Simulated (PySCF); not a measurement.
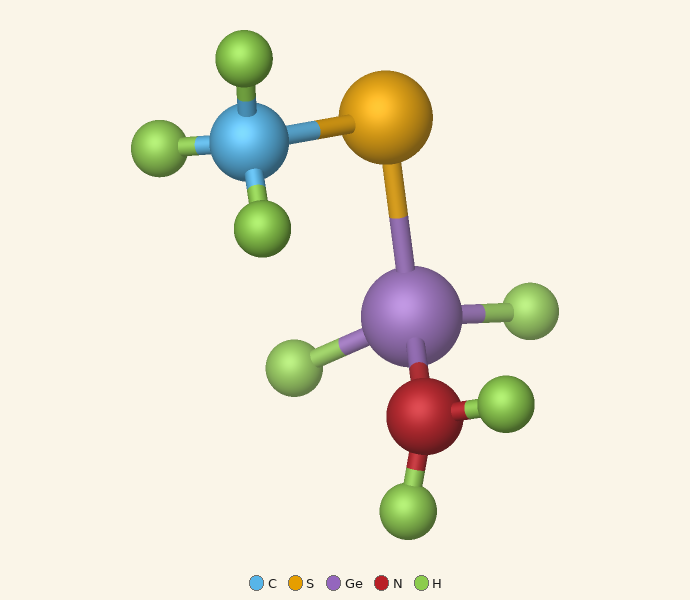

Source: calculation with PySCF.

Rendered structure (ball-and-stick style). Every bond is drawn as one stick, whatever its order.

> What is the molecular formula?

CH7GeNS, 11 atoms: 1 carbon, 7 hydrogen, 1 germanium, 1 nitrogen and 1 sulfur.

> How many bonds of each kind are drawn?

3 C–H, 2 Ge–H, 2 N–H, 1 C–S, 1 Ge–S, 1 Ge–N.

> Write the SMILES.

C[S][GeH2][NH2]

> What is the point group of this geometry?

C1.

Run time: the PBE0-D3(BJ)/def2-SVP geometry optimisation behind this (11 atoms in its input) took 31 s of wall time on one thread (processor not recorded).
